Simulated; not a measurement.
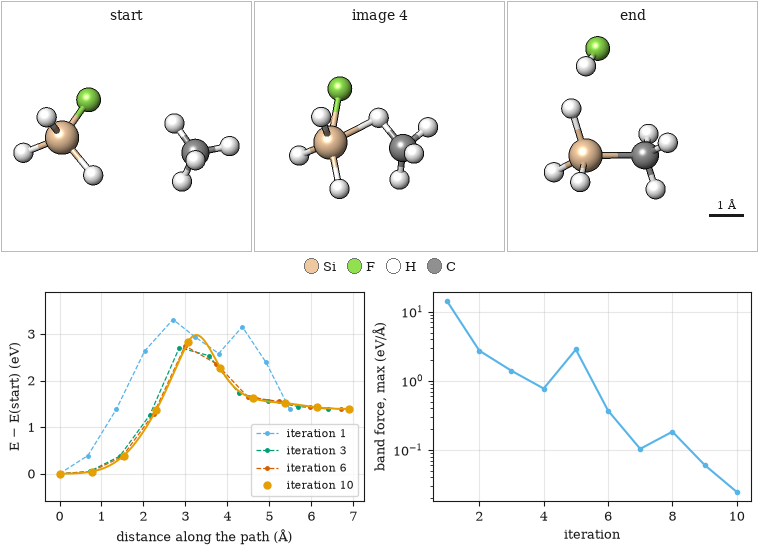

NEB run on CH7FSi, made up at the start of SiH$_{3}$F and CH$_{4}$. Images are numbered from 0 (start) to 9 (end). The plot follows the band through its iterations. A ball-and-stick model, seen at a tilt.

These are results of RKS B3LYP-D4/def2-TZVP, not measurements. Run with 8 movable images; no climbing image; force threshold 0.03 eV/Å; iteration limit 60; starting path through a guess of the saddle point.

> How did the profile develop, and is the result final?

The run is converged, with reservations. The band converged in 10 iterations. The largest component of the band force went from 14 to 0.025 eV/Å. No image climbed, so unless symmetry puts the highest image on the saddle point, the true maximum along this path can be higher. The first iteration put the highest image at 3.31 eV. The highest point, image 4, lies 2.82 eV above the start and 1.43 eV above the end; the end is at +1.39 eV relative to the start.

Limits of the set-up: the start holds two separate molecules, 2.7 Å apart at their closest, whose relative position is a soft coordinate.

Cost: 2.9 min on 4 threads of Arm Neoverse N1 (shared host), peak memory 0.28 GiB.
